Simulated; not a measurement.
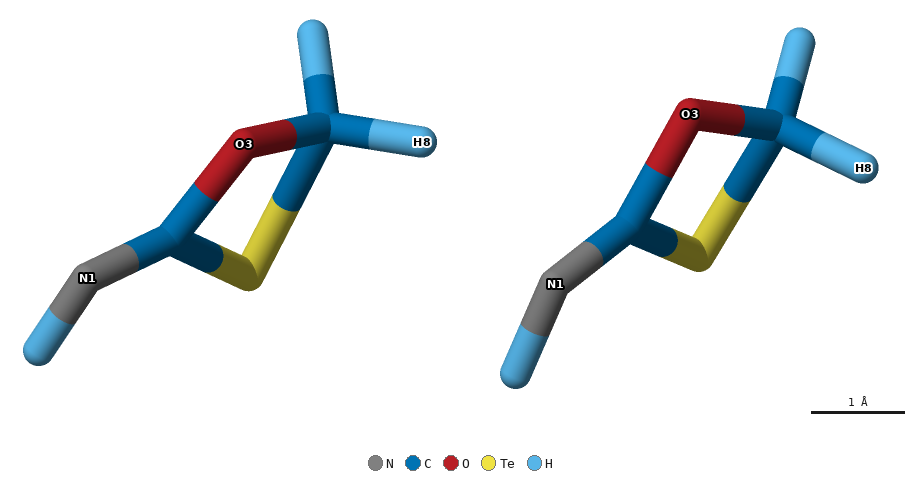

Two geometries of C2H3NOTe, drawn at one scale. One is the start of a relaxation, the other its converged end. A stick model, seen from a free direction.

The calculation used an electronic-structure code, RKS PBE0-D4/def2-SVP. (no spin polarisation; force threshold 0.015 eV/Å; at most 40 steps)

Q: Which geometry has the lower energy?

A: The left one is the relaxed one. The run was meant to prepare an end point of a later path (torsion) calculation, from a guessed geometry; whether the relaxed structure still is that end point isn't judged here. The largest moves after the best rigid fit, 0.38 Å, are those of O and H atoms. By element the largest moves are H 0.38 Å, O 0.37 Å, Te 0.24 Å, C 0.14 Å, N 0.10 Å. Near-neighbour distances that change, for instance: C–Te 2.029 → 2.176 Å, H–N 1.121 → 1.016 Å, C–O 1.412 → 1.348 Å, C–H 1.134 → 1.099 Å. Among the angles between lasting bonds that change: C–O–C 98.3° → 107.3°, N–C–O 131.0° → 123.9°, O–C–Te 101.7° → 94.9°. The energy falls by 19.1 kcal/mol in 6 accepted moves (7 points after the start). The largest force component goes from 3.5 to 0.0063 eV/Å. The line search rejected the trial step at point 4 of the run, counted from 0.

Time and hardware: the PBE0-D4/def2-SVP relaxation behind this (8 atoms in its input) took 19 s (wall time) on 2 threads of Intel Xeon Platinum 8488C (Sapphire Rapids), with a peak memory of 0.24 GiB. Command: `dft run input.yaml --threads 2 --pin off --max-ram 3072MiB --backend cpu --events-out ev --progress --plain --runs-dir out`. The host was shared, and the program was a development build.
